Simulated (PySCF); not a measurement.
**What a change does: single-point calculation on SiH₄**

System: SiH₄.
Method of run 1: RKS PBE-D4/def2-TZVPP, density fitting (PySCF 2.14.0).

The geometry comes from this level: PBE0-D4/def2-TZVP. Text and figures count atoms from 1; the logs count them from 0 in places.

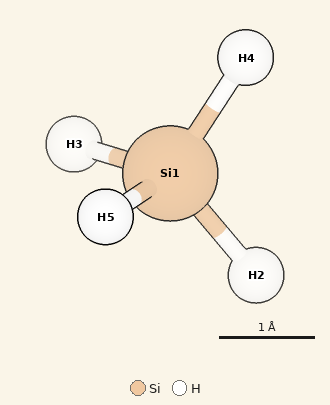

The input geometry (ball-and-stick view, seen at a tilt; atoms are numbered from 1 in the order of the input). Bond lengths as drawn: H–Si 1.48 Å.

### The input, run 1
```python
import json, numpy as np
from pyscf import gto, scf, dft, mp, cc
EV, BOHR = 27.211386245988, 0.529177210903
mol = gto.M(atom="""
Si 0.932167 -0.644030 -0.666753
H -0.146108 0.257056 -0.187302
H 0.467864 -1.372790 -1.874206
H 1.272720 -1.619407 0.399637
H 2.134299 0.159003 -1.005322
""", basis="def2-tzvpp", charge=0, spin=0, max_memory=7225, verbose=0)
def mean_field(mol, dm=None):
    mf = dft.RKS(mol, xc="pbe").density_fit()
    mf.conv_tol = 1e-9; mf.grids.level = 4
    mf.kernel(dm0=dm)
    if not mf.converged: mf = mf.newton().run(mf.mo_coeff, mf.mo_occ)
    assert mf.converged
    return mf
def d4(mol):
    from pyscf.dispersion.dftd4 import DFTD4Dispersion
    real = gto.M(atom=[(mol.atom_pure_symbol(i), mol.atom_coord(i)) for i in range(5)], unit='B', charge=mol.charge, spin=None, basis='def2-svp', verbose=0)
    r = DFTD4Dispersion(real, xc="pbe", atm=True).get_dispersion(grad=True); return r["energy"], r["gradient"]
def energy_and_gradient(mol, dm=None):
    mf = mean_field(mol, dm); e, g = d4(mol)
    return mf, (mf.e_tot + e) * EV, (mf.nuc_grad_method().kernel()[:5] + g) * EV / BOHR
out = {}
mf = mean_field(mol); e = d4(mol)[0]
out.update(energy=(mf.e_tot + e) * EV, converged=True, dispersion=e * EV)
out['s2'] = mf.spin_square()[0]; out['nelec'] = mol.nelec
print(f"Total energy {out['energy']:.6f} eV, <S^2> {out['s2']:.4f}")
json.dump(out, open("out.json", "w"), default=float)
```

Launched with:
```bash
OMP_NUM_THREADS=4 python run.py
```

Hardware: 4 threads of AMD EPYC, 23 GiB of memory available, shared host.

### Output (run 1)
```
Total energy -7938.199487 eV, <S^2> 0.0000
```

The input of run 2 differs as follows (lines with − go, lines with + come):
```diff
-    mf = dft.RKS(mol, xc="pbe").density_fit()
+    mf = dft.RKS(mol, xc="pbe0").density_fit()
-    r = DFTD4Dispersion(real, xc="pbe", atm=True).get_dispersion(grad=True); return r["energy"], r["gradient"]
+    r = DFTD4Dispersion(real, xc="pbe0", atm=True).get_dispersion(grad=True); return r["energy"], r["gradient"]
```

Predict how the results change.

The total energies belong to different models, so their difference says nothing on which is more stable or more accurate. The functional changes from PBE to PBE0.

### Output (run 2)
```
Total energy -7939.137389 eV, <S^2> 0.0000
```

### The two runs side by side

```tsv
quantity	run 1	run 2
outcome	converged	converged
total energy (hartree)	−291.723450	−291.757918
basis functions	98	98
wall time (shared host)	1.2 s	1.1 s
```
